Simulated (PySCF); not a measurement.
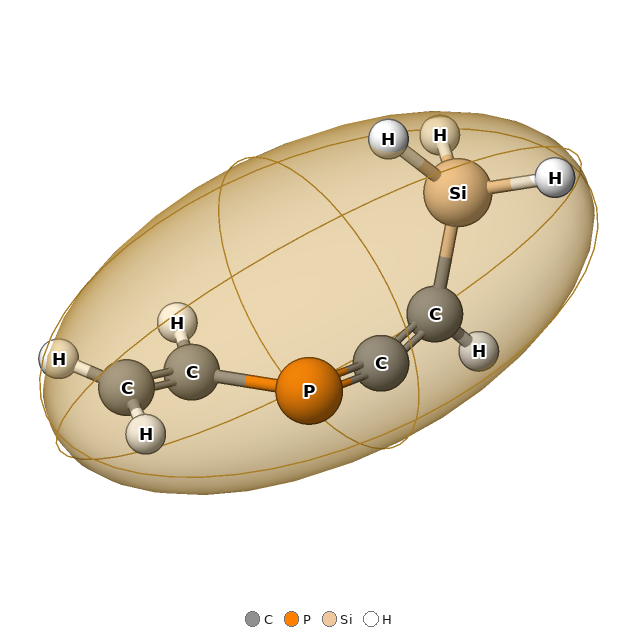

The ellipsoid shows the static dipole polarisability: its half-axes are proportional to the principal values. Geometry: a distorted geometry made from a computed GFN2-xTB structure, not a minimum. Method: ωB97X-D/def2-SVPD (PySCF 2.14.0).

Give the principal values, the mean and the anisotropy.

Answer. Principal values 80.8, 91.6, 180.5 bohr³; mean 117.6 bohr³ (17.43 Å³); anisotropy 94.8 bohr³, so the longest axis is 2.24 times the shortest.

Time and hardware: the TDDFT wB97X-D/def2-SVPD run behind this (13 atoms in its input) took 66 s on one thread (processor not recorded).
